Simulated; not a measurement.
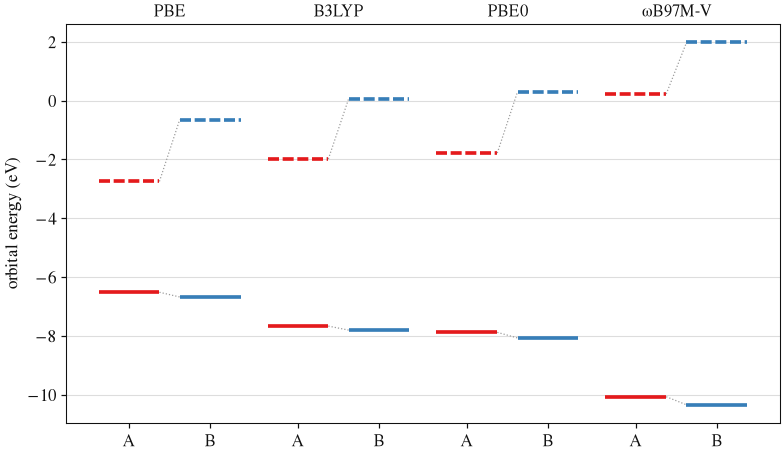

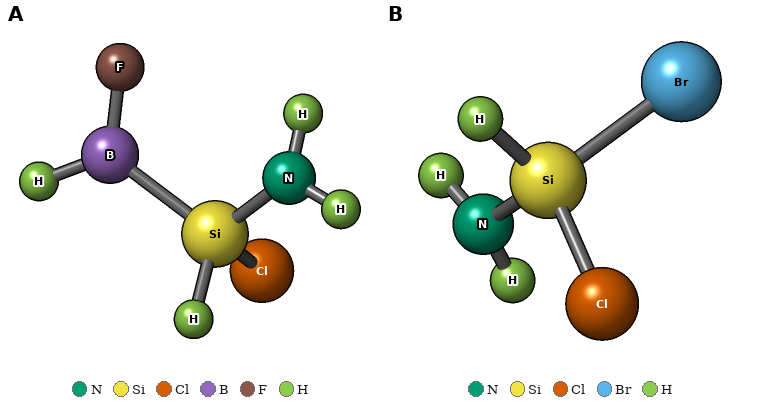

One change: A, BSiNH₄ClF (SMILES N[Si@H](Cl)BF), becomes B, SiNH₃BrCl (SMILES N[Si@@H](Cl)Br). BHF (bound through B) on Si is replaced by Br. HOMO (solid) and LUMO (dashed) computed in def2-TZVPP at PBE0-D4/def2-TZVP geometries, both minima by their frequencies, gas phase. Empty levels above zero depend strongly on the basis.

Question: What does the change do to HOMO and LUMO?

Answer: PBE: the HOMO falls by 0.16 eV, the LUMO rises by 2.10 eV, and the separation goes from 3.77 to 6.03 eV. B3LYP: the HOMO falls by 0.14 eV, the LUMO rises by 2.05 eV, and the separation goes from 5.68 to 7.87 eV. PBE0: the HOMO falls by 0.19 eV, the LUMO rises by 2.09 eV, and the separation goes from 6.10 to 8.38 eV. ωB97M-V: the HOMO falls by 0.27 eV, the LUMO rises by 1.75 eV, and the separation goes from 10.30 to 12.32 eV.

Question: Do the functionals agree on the effect?

Answer: They agree on the direction for both levels; the HOMO shift lies between −0.27 and −0.14 eV and the LUMO shift between 1.75 and 2.10 eV, while the separations themselves differ by up to 6.5 eV between functionals.

Caveats: one conformer of each flexible molecule.
